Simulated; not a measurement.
**SbS: a trial structure relaxed**

The task: take a trial cell of SbS to zero force and stress.

Program: an electronic-structure code. Level of theory: DFT PBE, scalar-relativistic, plane waves, PAW. These are calculated values, not measurements.

## 1. The starting structure

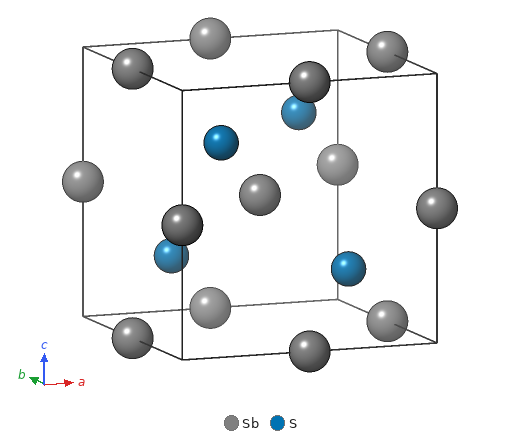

Start, viewed slightly off an axis; antimony grey, sulfur blue. The cell drawn here is the conventional one.

Structure file:

```
Sb S
1.0
     0.00000    3.79598    3.79598
     3.79598    0.00000    3.79598
     3.79598    3.79598    0.00000
Sb S
1 1
Direct
  0.50000 0.50000 0.50000
  0.25000 0.25000 0.25000
```

The cell is invented: random cell by space group and Wyckoff sites (F-43m, No. 216). Its size is a rough estimate.

## 2. A first look at the guess

Contents of input.yaml:

```yaml
crystal:
  lattice:
    - [0.0, 3.79598274, 3.79598274]
    - [3.79598274, 0.0, 3.79598274]
    - [3.79598274, 3.79598274, 0.0]
  atoms:
    - { symbol: Sb, position: [0.5, 0.5, 0.5] }
    - { symbol: S, position: [0.25, 0.25, 0.25] }
basis:
  ecutwfc: 420
kpoints:
  mp_grid: { grid: [4, 4, 4] }
hamiltonian:
  xc: pbe
scf:
  occupations: { method: gaussian, width: 0.1 }
  lower_state_search: "off"
output:
  forces: true
  stress: true
  eigenvalues: true
```

The run is started by

```console
> dft run input.yaml --threads 1 --pin off --max-ram 2048MiB --backend cpu --events-out ev --progress --plain --runs-dir out
```

Output (excerpt; [...] marks lines left out):

```text
[...]
SCF converged after 6 iterations
Free energy (F): -7384.422447 eV
[...]
E sigma→0 (E₀):  -7384.412962 eV
Entropy (-TS):   -0.018972 eV (-9.486 meV/atom)
Fermi energy:    1.226097 eV
[...]
--- Forces (eV/Å), atoms counted from 1 ---
  atom   1  Sb     0.00000000    -0.00000000     0.00000000
  atom   2  S     -0.00000000     0.00000000     0.00000000
[...]
--- Stress (GPa, compression-positive) ---
       -6.737264      -0.000000      -0.000000
        0.000000      -6.737264       0.000000
       -0.000000       0.000000      -6.737264
  P = ⅓ Tr σ = -6.7373 GPa (-67.373 kbar)
--- Band table (eV; the first three rows and the last of 8) ---
  k-point 0: bands = ["-28.4885", "-28.4885", "-28.4840", "-28.4840", "-28.4840", "-10.6816", "-7.0237", "-0.7325", "-0.7325", "-0.7325", "1.4514", "1.4514", "1.4514", "5.4663", "8.3841"]
[...]
```

Wall time 2.6 s (1 thread of Intel Xeon Platinum 8259CL at 2.50GHz (Skylake/Cascade Lake), shared host); peak memory 0.36 GiB.

From the probe: pressure -6.7 GPa, largest force 0.00 eV/Å, gap on this mesh none (metal). A guess like this is first relaxed loosely on the coarse mesh.

## 3. Rough relaxation on the coarse mesh

Changes to input.yaml since step 2:

```diff
@@ -21 +21,6 @@
   eigenvalues: true
+relax:
+  adjacent_minimum: "off"
+  f_tol: 0.04
+  max_steps: 70
+  cell: { stress_tol: 0.4 }
```

The run is started by

```console
> dft run input.yaml --threads 1 --pin off --max-ram 2048MiB --backend cpu --events-out ev --progress --plain --runs-dir out
```

Output:

```text
Warning: RAYON_NUM_THREADS=1 ignored (pool sized by the plan → 1); use --threads N
Engine: dft, x86_64-unknown-linux-gnu
Pseudopotentials: kind: paw
Pseudopotential: Sb, paw, valence charge 15, recommended cutoff 420 eV (normal), Sb.paw
Pseudopotential: S, paw, valence charge 6, recommended cutoff 420 eV (normal), S.paw
Functional definition: PBE
  parameter kappa = 0.804
  parameter beta = 0.06672455060314922
  exchange = pbe_x(kappa = kappa, mu = beta*pi^2/3)
  correlation = pbe_c(beta = beta)
Crystal: 2 atoms, lattice volume = 109.396 Å³
Basis set: ecut = 420 eV, 2109 PW (Γ), exchange–correlation on 72×72×72 points (8 copies of the dense FFT grid, shifted against one another)
Bands: 15, of which v1, the nominal top of the filled ones, is band 11 counted from 1 (10 counted from 0)
Symmetry: 24 space group operations
Space group: F-43m (ITA 216), of the structure as read, at distance tolerance 4.8e-5 Å
k-points: 8 of 64 (time reversal used)
Non-local potential: Sb, projectors of the file, l = 0: 2, l = 1: 2, l = 2: 2, l = 3: 2
Non-local potential: S, projectors of the file, l = 0: 2, l = 1: 2, l = 2: 2
PAW form: soft (Blöchl's): semilocal exchange-correlation on the pseudo side does not see the compensation charge
PAW one-centre angular grid: Sb, 590 points (default); XC on 64 Gauss nodes
PAW one-centre angular grid: S, 110 points (default); XC on 64 Gauss nodes
Initial density: superposition of atomic densities (neutral atoms: chi_scale 0, normalization atom), corrected by the library's trained network
Initial wavefunctions: pseudopotential atomic-orbital guess
Functional: x = pbe(κ = 0.804, μ = 0.2195149727645171), c = pbe(β = 0.06672455060314922)
SCF iter   1: F=—  HF=-7384.425915 eV  |F-HF|=—  |Δ(HF+E_count)|=         —  Δρ=2.67e-3  dr2=2.56e-2  ethr=1.77e-3  ⟨swp⟩=7.4  Hψ=717  notcnv=0
preconditioner: auto → LDOS  [insulator: Δε(μ)=0.261 eV  Ē_g=7.928 eV  σ=0.100 eV  W_gap=0.71  n_scr=14 (ndim 8)  ℏωp=11.8 eV  f_vac=0.240  D(μ)=3.75/eV (n_scr^D=26)  ε∞_Penn≈3.2  β→1.0]
SCF iter   2: F=—  HF=-7384.422386 eV  |F-HF|=—  |Δ(HF+E_count)|=   3.53e-3  Δρ=5.58e-4  dr2=2.87e-4  ethr=1.22e-4  ⟨swp⟩=2.4  Hψ=212  notcnv=0  defer=1
SCF iter   3: F=—  HF=-7384.422511 eV  |F-HF|=—  |Δ(HF+E_count)|=   1.25e-4  Δρ=2.37e-4  dr2=8.07e-5  ethr=1.37e-6  ⟨swp⟩=2.0  Hψ=204  notcnv=0  defer=1
SCF iter   4: F=—  HF=-7384.422444 eV  |F-HF|=—  |Δ(HF+E_count)|=   6.73e-5  Δρ=7.57e-5  dr2=7.29e-6  ethr=3.84e-7  ⟨swp⟩=2.0  Hψ=192  notcnv=0  defer=1
SCF iter   5: F=—  HF=-7384.422447 eV  |F-HF|=—  |Δ(HF+E_count)|=   3.64e-6  Δρ=1.76e-5  dr2=7.32e-7  ethr=3.47e-8  ⟨swp⟩=3.0  Hψ=217  notcnv=0  defer=1
SCF iter   6: F=-7384.422447 eV  HF=-7384.422447 eV  |F-HF|=1.30e-8  |Δ(HF+E_count)|=   3.39e-8  Δρ=3.36e-6  dr2=3.31e-8  ethr=4.76e-10  ⟨swp⟩=7.8  Hψ=605  notcnv=0
SCF 1 converged in 6 iterations: F = -7384.422447 eV  dr2 = 3.31e-8
relax step   1: F+E_penalty+E_count = -7384.42244738 eV  Δ(F+E_penalty+E_count) = +0.000e0 eV  max|allowed force component| = 3.146e-16 eV/Å  Δτ_max = 0.0000 Å  P = -6.737 GPa  Ω = 109.396 Å³  (6 SCF iters, dr2 threshold 1.00e-7 eV, accepted)
Crystal: 2 atoms, lattice volume = 94.164 Å³
Basis set: ecut = 420 eV, 1837 PW (Γ), exchange–correlation on 72×72×72 points (8 copies of the dense FFT grid, shifted against one another)
Initial density: handed on by an earlier stage of this run
Initial wavefunctions: those handed on with the density
iter 1 solved again at ethr=1.61e-5 eV; its pass at ethr=3.10e-3 eV (dr2=3.37e-3 eV) is discarded
SCF iter   1: F=—  HF=-7385.065749 eV  |F-HF|=—  |Δ(HF+E_count)|=         —  Δρ=1.50e-3  dr2=3.29e-3  ethr=1.61e-5  ⟨swp⟩=1.2  Hψ=942  notcnv=0
preconditioner: auto → LDOS  [insulator: Δε(μ)=0.237 eV  Ē_g=8.356 eV  σ=0.100 eV  W_gap=0.73  n_scr=14 (ndim 8)  ℏωp=12.7 eV  f_vac=0.187  D(μ)=3.98/eV (n_scr^D=26)  ε∞_Penn≈3.3  β→1.0]
SCF iter   2: F=—  HF=-7385.065127 eV  |F-HF|=—  |Δ(HF+E_count)|=   6.22e-4  Δρ=4.68e-4  dr2=2.67e-4  ethr=1.57e-5  ⟨swp⟩=2.9  Hψ=206  notcnv=0
SCF iter   3: F=—  HF=-7385.065184 eV  |F-HF|=—  |Δ(HF+E_count)|=   5.67e-5  Δρ=2.71e-4  dr2=1.01e-4  ethr=1.27e-6  ⟨swp⟩=2.0  Hψ=192  notcnv=0
SCF iter   4: F=—  HF=-7385.065144 eV  |F-HF|=—  |Δ(HF+E_count)|=   3.97e-5  Δρ=6.94e-5  dr2=8.85e-6  ethr=4.82e-7  ⟨swp⟩=2.0  Hψ=192  notcnv=0
SCF iter   5: F=—  HF=-7385.065150 eV  |F-HF|=—  |Δ(HF+E_count)|=   5.69e-6  Δρ=2.36e-5  dr2=1.14e-6  ethr=4.22e-8  ⟨swp⟩=2.5  Hψ=187  notcnv=0
SCF iter   6: F=-7385.065150 eV  HF=-7385.065150 eV  |F-HF|=6.67e-9  |Δ(HF+E_count)|=   6.56e-7  Δρ=3.63e-6  dr2=2.38e-8  ethr=9.52e-10  ⟨swp⟩=7.2  Hψ=646  notcnv=0
SCF 2 converged in 6 iterations: F = -7385.065150 eV  dr2 = 2.38e-8
relax step   2: F+E_penalty+E_count = -7385.06515018 eV  Δ(F+E_penalty+E_count) = -6.427e-1 eV  max|allowed force component| = 2.313e-16 eV/Å  Δτ_max = 0.0000 Å  P = -6.610 GPa  Ω = 94.164 Å³  energy of the carried Pulay correction = +8.550e-4 eV  (6 SCF iters, dr2 threshold 2.00e-7 eV, accepted)
Crystal: 2 atoms, lattice volume = 80.416 Å³
Basis set: ecut = 420 eV, 1591 PW (Γ), exchange–correlation on 72×72×72 points (8 copies of the dense FFT grid, shifted against one another)
iter 1 solved again at ethr=2.21e-5 eV; its pass at ethr=3.10e-3 eV (dr2=4.65e-3 eV) is discarded
SCF iter   1: F=—  HF=-7385.587381 eV  |F-HF|=—  |Δ(HF+E_count)|=         —  Δρ=1.76e-3  dr2=3.92e-3  ethr=2.21e-5  ⟨swp⟩=2.1  Hψ=920  notcnv=0
preconditioner: auto → LDOS  [metal: Δε(μ)=0.120 eV  Ē_g=8.852 eV  σ=0.100 eV  W_gap=0.46  n_scr=14 (ndim 8)  ℏωp=13.7 eV  f_vac=0.130  D(μ)=3.91/eV (n_scr^D=26)  β→1.0]
SCF iter   2: F=—  HF=-7385.586382 eV  |F-HF|=—  |Δ(HF+E_count)|=   1.00e-3  Δρ=5.81e-4  dr2=2.96e-4  ethr=1.86e-5  ⟨swp⟩=3.0  Hψ=204  notcnv=0
SCF iter   3: F=—  HF=-7385.586473 eV  |F-HF|=—  |Δ(HF+E_count)|=   9.14e-5  Δρ=3.34e-4  dr2=1.07e-4  ethr=1.41e-6  ⟨swp⟩=2.0  Hψ=201  notcnv=0
SCF iter   4: F=—  HF=-7385.586442 eV  |F-HF|=—  |Δ(HF+E_count)|=   3.17e-5  Δρ=7.22e-5  dr2=7.97e-6  ethr=5.10e-7  ⟨swp⟩=2.0  Hψ=192  notcnv=0
SCF iter   5: F=—  HF=-7385.586447 eV  |F-HF|=—  |Δ(HF+E_count)|=   5.56e-6  Δρ=2.46e-5  dr2=1.05e-6  ethr=3.80e-8  ⟨swp⟩=2.1  Hψ=164  notcnv=0
SCF iter   6: F=-7385.586448 eV  HF=-7385.586448 eV  |F-HF|=1.06e-9  |Δ(HF+E_count)|=   4.86e-7  Δρ=3.84e-6  dr2=2.05e-8  ethr=9.52e-10  ⟨swp⟩=7.0  Hψ=672  notcnv=0
SCF 3 converged in 6 iterations: F = -7385.586448 eV  dr2 = 2.05e-8
relax step   3: F+E_penalty+E_count = -7385.58644759 eV  Δ(F+E_penalty+E_count) = -5.213e-1 eV  max|allowed force component| = 5.921e-16 eV/Å  Δτ_max = 0.0000 Å  P = -5.227 GPa  Ω = 80.416 Å³  energy of the carried Pulay correction = +1.745e-3 eV  (6 SCF iters, dr2 threshold 2.00e-7 eV, accepted)
Crystal: 2 atoms, lattice volume = 68.076 Å³
Basis set: ecut = 420 eV, 1363 PW (Γ), exchange–correlation on 72×72×72 points (8 copies of the dense FFT grid, shifted against one another)
iter 1 solved again at ethr=2.88e-5 eV; its pass at ethr=3.10e-3 eV (dr2=6.04e-3 eV) is discarded
SCF iter   1: F=—  HF=-7385.872156 eV  |F-HF|=—  |Δ(HF+E_count)|=         —  Δρ=2.31e-3  dr2=5.95e-3  ethr=2.88e-5  ⟨swp⟩=1.2  Hψ=923  notcnv=0
preconditioner: auto → LDOS  [insulator: Δε(μ)=0.112 eV  Ē_g=9.494 eV  σ=0.100 eV  W_gap=0.51  n_scr=14 (ndim 8)  ℏωp=14.9 eV  f_vac=0.062  D(μ)=2.35/eV (n_scr^D=14)  ε∞_Penn≈3.5  β→1.0]
SCF iter   2: F=—  HF=-7385.870614 eV  |F-HF|=—  |Δ(HF+E_count)|=   1.54e-3  Δρ=7.49e-4  dr2=3.42e-4  ethr=2.83e-5  ⟨swp⟩=2.8  Hψ=196  notcnv=0
SCF iter   3: F=—  HF=-7385.870772 eV  |F-HF|=—  |Δ(HF+E_count)|=   1.58e-4  Δρ=3.84e-4  dr2=1.03e-4  ethr=1.63e-6  ⟨swp⟩=2.0  Hψ=206  notcnv=0
SCF iter   4: F=—  HF=-7385.870717 eV  |F-HF|=—  |Δ(HF+E_count)|=   5.45e-5  Δρ=7.35e-5  dr2=4.80e-6  ethr=4.90e-7  ⟨swp⟩=2.0  Hψ=206  notcnv=0
SCF iter   5: F=—  HF=-7385.870721 eV  |F-HF|=—  |Δ(HF+E_count)|=   3.50e-6  Δρ=1.77e-5  dr2=4.00e-7  ethr=2.29e-8  ⟨swp⟩=2.6  Hψ=192  notcnv=0
SCF iter   6: F=-7385.870721 eV  HF=-7385.870721 eV  |F-HF|=3.83e-9  |Δ(HF+E_count)|=   1.97e-7  Δρ=4.05e-6  dr2=2.26e-8  ethr=9.52e-10  ⟨swp⟩=7.0  Hψ=657  notcnv=0
SCF 4 converged in 6 iterations: F = -7385.870721 eV  dr2 = 2.26e-8
relax step   4: F+E_penalty+E_count = -7385.87072099 eV  Δ(F+E_penalty+E_count) = -2.843e-1 eV  max|allowed force component| = 2.683e-16 eV/Å  Δτ_max = 0.0000 Å  P = -1.479 GPa  Ω = 68.076 Å³  energy of the carried Pulay correction = +2.661e-3 eV  (6 SCF iters, dr2 threshold 2.00e-7 eV, accepted)
Crystal: 2 atoms, lattice volume = 64.197 Å³
Basis set: ecut = 420 eV, 1243 PW (Γ), exchange–correlation on 72×72×72 points (8 copies of the dense FFT grid, shifted against one another)
iter 1 solved again at ethr=5.75e-6 eV; its pass at ethr=3.10e-3 eV (dr2=1.21e-3 eV) is discarded
SCF iter   1: F=—  HF=-7385.881020 eV  |F-HF|=—  |Δ(HF+E_count)|=         —  Δρ=9.45e-4  dr2=1.04e-3  ethr=5.75e-6  ⟨swp⟩=2.1  Hψ=879  notcnv=0
preconditioner: auto → LDOS  [insulator: Δε(μ)=0.270 eV  Ē_g=9.702 eV  σ=0.100 eV  W_gap=0.52  n_scr=14 (ndim 8)  ℏωp=15.4 eV  f_vac=0.040  D(μ)=2.48/eV (n_scr^D=14)  ε∞_Penn≈3.5  β→1.0]
SCF iter   2: F=—  HF=-7385.880705 eV  |F-HF|=—  |Δ(HF+E_count)|=   3.15e-4  Δρ=3.45e-4  dr2=7.66e-5  ethr=4.97e-6  ⟨swp⟩=3.0  Hψ=206  notcnv=0
SCF iter   3: F=—  HF=-7385.880729 eV  |F-HF|=—  |Δ(HF+E_count)|=   2.37e-5  Δρ=1.88e-4  dr2=2.45e-5  ethr=3.65e-7  ⟨swp⟩=2.0  Hψ=205  notcnv=0
SCF iter   4: F=—  HF=-7385.880718 eV  |F-HF|=—  |Δ(HF+E_count)|=   1.11e-5  Δρ=3.44e-5  dr2=1.00e-6  ethr=1.17e-7  ⟨swp⟩=2.0  Hψ=206  notcnv=0
SCF iter   5: F=-7385.880719 eV  HF=-7385.880719 eV  |F-HF|=8.77e-9  |Δ(HF+E_count)|=   9.16e-7  Δρ=7.83e-6  dr2=6.68e-8  ethr=9.52e-10  ⟨swp⟩=7.0  Hψ=642  notcnv=0
SCF 5 converged in 5 iterations: F = -7385.880719 eV  dr2 = 6.68e-8
relax step   5: F+E_penalty+E_count = -7385.88071856 eV  Δ(F+E_penalty+E_count) = -9.998e-3 eV  max|allowed force component| = 4.163e-16 eV/Å  Δτ_max = 0.0000 Å  P = +0.799 GPa  Ω = 64.197 Å³  energy of the carried Pulay correction = +2.976e-3 eV  (5 SCF iters, dr2 threshold 2.00e-7 eV, accepted)
Crystal: 2 atoms, lattice volume = 65.506 Å³
iter 1 solved again at ethr=7.68e-7 eV; its pass at ethr=3.10e-3 eV (dr2=1.61e-4 eV) is discarded
SCF iter   1: F=—  HF=-7385.883644 eV  |F-HF|=—  |Δ(HF+E_count)|=         —  Δρ=3.36e-4  dr2=1.36e-4  ethr=7.68e-7  ⟨swp⟩=2.0  Hψ=873  notcnv=0
preconditioner: auto → LDOS  [metal: Δε(μ)=0.097 eV  Ē_g=9.627 eV  σ=0.100 eV  W_gap=0.44  n_scr=14 (ndim 8)  ℏωp=15.2 eV  f_vac=0.047  D(μ)=2.39/eV (n_scr^D=14)  β→1.0]
SCF iter   2: F=—  HF=-7385.883604 eV  |F-HF|=—  |Δ(HF+E_count)|=   4.02e-5  Δρ=1.21e-4  dr2=9.81e-6  ethr=6.48e-7  ⟨swp⟩=2.9  Hψ=202  notcnv=0
SCF iter   3: F=—  HF=-7385.883608 eV  |F-HF|=—  |Δ(HF+E_count)|=   3.96e-6  Δρ=6.51e-5  dr2=3.05e-6  ethr=4.67e-8  ⟨swp⟩=2.0  Hψ=205  notcnv=0
SCF iter   4: F=-7385.883607 eV  HF=-7385.883607 eV  |F-HF|=9.81e-8  |Δ(HF+E_count)|=   1.38e-6  Δρ=1.22e-5  dr2=1.30e-7  ethr=9.52e-10  ⟨swp⟩=4.2  Hψ=674  notcnv=0
SCF 6 converged in 4 iterations: F = -7385.883607 eV  dr2 = 1.30e-7
relax step   6: F+E_penalty+E_count = -7385.88360682 eV  Δ(F+E_penalty+E_count) = -2.888e-3 eV  max|allowed force component| = 3.978e-16 eV/Å  Δτ_max = 0.0000 Å  P = -0.051 GPa  Ω = 65.506 Å³  energy of the carried Pulay correction = +2.868e-3 eV  (4 SCF iters, dr2 threshold 2.00e-7 eV, accepted)
Basis set: ecut = 420 eV, 1243 PW (Γ), exchange–correlation on 64×64×64 points (8 copies of the dense FFT grid, shifted against one another)
Initial wavefunctions: pseudopotential atomic-orbital guess (no wavefunctions were taken with the density)
iter 1 solved again at ethr=3.20e-7 eV; its pass at ethr=3.10e-3 eV (dr2=6.72e-5 eV) is discarded
SCF iter   1: F=—  HF=-7385.881910 eV  |F-HF|=—  |Δ(HF+E_count)|=         —  Δρ=1.64e-4  dr2=1.91e-6  ethr=3.20e-7  ⟨swp⟩=3.1  Hψ=1026  notcnv=0
preconditioner: auto → LDOS  [metal: Δε(μ)=0.097 eV  Ē_g=9.630 eV  σ=0.100 eV  W_gap=0.43  n_scr=14 (ndim 8)  ℏωp=15.2 eV  f_vac=0.045  D(μ)=2.39/eV (n_scr^D=14)  β→1.0]
SCF iter   2: F=—  HF=-7385.881919 eV  |F-HF|=—  |Δ(HF+E_count)|=   8.66e-6  Δρ=1.02e-5  dr2=4.98e-8  ethr=9.08e-9  ⟨swp⟩=3.0  Hψ=211  notcnv=0
SCF iter   3: F=—  HF=-7385.881919 eV  |F-HF|=—  |Δ(HF+E_count)|=   4.33e-8  Δρ=1.83e-6  dr2=3.27e-9  ethr=2.37e-10  ⟨swp⟩=2.0  Hψ=157  notcnv=0
SCF iter   4: F=-7385.881919 eV  HF=-7385.881919 eV  |F-HF|=1.18e-10  |Δ(HF+E_count)|=   3.18e-9  Δρ=4.58e-7  dr2=2.95e-10  ethr=6.10e-12  ⟨swp⟩=6.0  Hψ=524  notcnv=0
SCF 7 converged in 4 iterations: F = -7385.881919 eV  dr2 = 2.95e-10
relax step   7: F+E_penalty+E_count = -7385.88191871 eV  Δ(F+E_penalty+E_count) = +1.688e-3 eV  max|allowed force component| = 3.793e-16 eV/Å  Δτ_max = 0.0000 Å  P = -0.060 GPa  Ω = 65.506 Å³  stress off target by 6.02e-2 GPa  SCF on the basis re-selected at this cell (its energy is not comparable with the rows above)  (4 SCF iters)
basis re-selected at this cell: Δ(F+E_penalty+E_count) = +1.688e-3 eV, ΔP = -0.009 GPa vs the last step (what re-selecting the basis moved, of the pressure what is left beyond the Pulay correction that the steps carried, after the strain that the cell walked since its last selection, with what the two solves' SCF thresholds leave and, on support functions, any second-order correction that the steps lacked; it is no measure of the basis error at this ecutwfc). The dense FFT grid was sized anew with the basis: this SCF ran on 32×32×32 points, the steps before it on 36×36×36, so part of this shift can come from that change (see relax.cell in the input reference). This SCF's stress stands 6.02e-2 GPa from its target on what of the cell is left free (relax.cell.stress_tol is 4.00e-1 GPa) and its largest allowed force component is 3.79e-16 eV/Å (relax.f_tol is 4.00e-2 eV/Å): within both
SCF converged after 4 iterations
Free energy (F): -7385.881919 eV
Harris-Foulkes:  -7385.881919 eV  (|F-HF|=1.18e-10)
Internal energy: -7385.869954 eV  (E = F + TS)
E sigma→0 (E₀):  -7385.875936 eV
Entropy (-TS):   -0.011965 eV (-5.982 meV/atom)
Fermi energy:    6.048821 eV
--- Per-component energies (eV) ---
  E_band       = -241.907892
  E_kinetic    = 309.660172
  E_local      = -2073.859931  (includes V_loc(G=0)·N_el)
  E_nonlocal   = 389.677143
  E_hartree    = 904.421753
  E_xc         = -233.717914
  E_vxc        = -181.001165  (∫ρ·V_xc dr)
  E_paw        = -5173.237552  (= ΣΔE_a)
  E_vpaw       = -495.228072  (= ΣTr[D̂ρ^β])
  E_aug_tail   = 0.000000  (compensation charges beyond the density's cutoff)
  E_ewald      = -1508.813624
  E_smearing   = -0.011965  (= −TS)
  E_closure    = -0.000000  (closes the sum)
  Σ components = -7385.881919   (vs F -7385.881919, Δ=0.00e0)
--- Forces (eV/Å), atoms counted from 1 ---
  atom   1  Sb     0.00000000     0.00000000     0.00000000
  atom   2  S     -0.00000000    -0.00000000    -0.00000000
  max |Σ_I F_I| component: 2.78e-16 eV/Å
--- Stress (GPa, compression-positive) ---
       -0.060217       0.000000      -0.000000
        0.000000      -0.060217       0.000000
       -0.000000      -0.000000      -0.060217
  P = ⅓ Tr σ = -0.0602 GPa (-0.602 kbar)
--- Band table (eV; the first three rows and the last of 8) ---
  k-point 0: bands = ["-23.9000", "-23.9000", "-23.9000", "-23.8961", "-23.8961", "-8.3500", "-1.3263", "2.4979", "2.4979", "2.4979", "6.0549", "6.0549", "6.0549", "10.3601", "12.8133"]
  k-point 1: bands = ["-23.9002", "-23.8993", "-23.8993", "-23.8959", "-23.8959", "-8.0256", "-2.4519", "2.1746", "2.1746", "2.6243", "6.5836", "6.5836", "6.6316", "11.7495", "12.1615"]
  k-point 2: bands = ["-23.9003", "-23.8989", "-23.8989", "-23.8953", "-23.8953", "-7.6056", "-3.4643", "1.9195", "1.9195", "2.4305", "6.9276", "6.9276", "8.0426", "12.0531", "12.8852"]
  k-point 7: bands = ["-23.9008", "-23.8984", "-23.8968", "-23.8962", "-23.8953", "-7.2843", "-3.8938", "0.9073", "0.9350", "4.7733", "6.2826", "7.0163", "8.6523", "10.6511", "12.6111"]
--- Relaxed structure (6 steps of the walk, 6 accepted, 1 SCFs on fresh bases) ---
  F+E_penalty+E_count = -7385.88191871 eV   max|allowed force component| = 3.793e-16 eV/Å   (the final SCF, on the basis selected at the relaxed cell)
  cell:  # Å, volume = 65.5062 Å³
    - [-9.746491316673095e-33, 3.199515157534337, 3.1995151575343375]
    - [3.199515157534337, -2.4601093096324015e-33, 3.1995151575343375]
    - [3.199515157534337, 3.199515157534337, -2.420301715625403e-34]
  atoms:
    - { symbol: Sb, position: [0.5000000000000001, 0.5000000000000001, 0.4999999999999999] }
    - { symbol: S, position: [0.25000000000000006, 0.25000000000000006, 0.24999999999999994] }
```

Run time: 14 s. Hardware: 1 thread of Intel Xeon Platinum 8259CL at 2.50GHz (Skylake/Cascade Lake), shared host; peak memory 0.39 GiB.

The steps of the relaxation:

```
step  E - E(step 1) (eV/cell)  largest force component (eV/Å)  pressure (GPa)  volume (Å³)
   1                   0.0000                          0.0000           -6.74       109.40
   2                  -0.6427                          0.0000           -6.61        94.16
   3                  -1.1640                          0.0000           -5.23        80.42
   4                  -1.4483                          0.0000           -1.48        68.08
   5                  -1.4583                          0.0000            0.80        64.20
   6                  -1.4612                          0.0000           -0.05        65.51
   7                  -1.4595                          0.0000           -0.06        65.51
```

Step 1 is the start. Step 7 repeats the geometry before it on a plane-wave basis chosen anew for that cell, so its energy need not be comparable with the rows above.

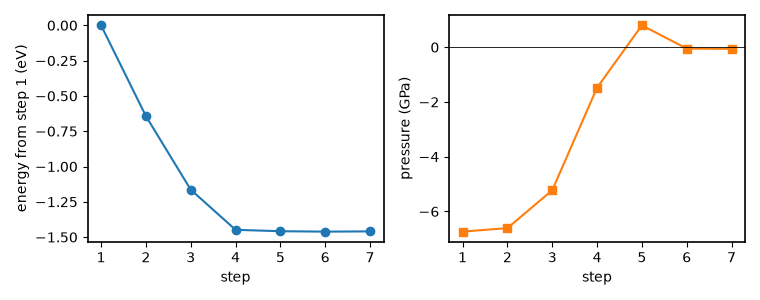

Energy and pressure along the relaxation.

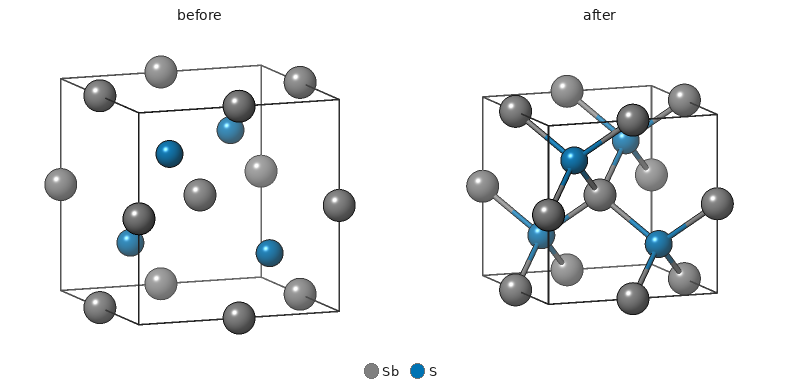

Before and after, at one scale.

Lengths and angles in the start's conventional setting:

|  | before | after | change |
| --- | --- | --- | --- |
| a (Å) | 7.592 | 6.399 | -15.7 % |
| b (Å) | 7.592 | 6.399 | -15.7 % |
| c (Å) | 7.592 | 6.399 | -15.7 % |
| volume (Å³/atom) | 54.70 | 32.75 | -40.1 % |
| shortest distance (Å) | 3.287 | 2.771 | -15.7 % |
| space group (0.01 Å) | F-43m | F-43m | same |

The run keeps the 24 symmetry operations of the start, so it could not have lowered the symmetry.

(Continued in part 2 of 2.)
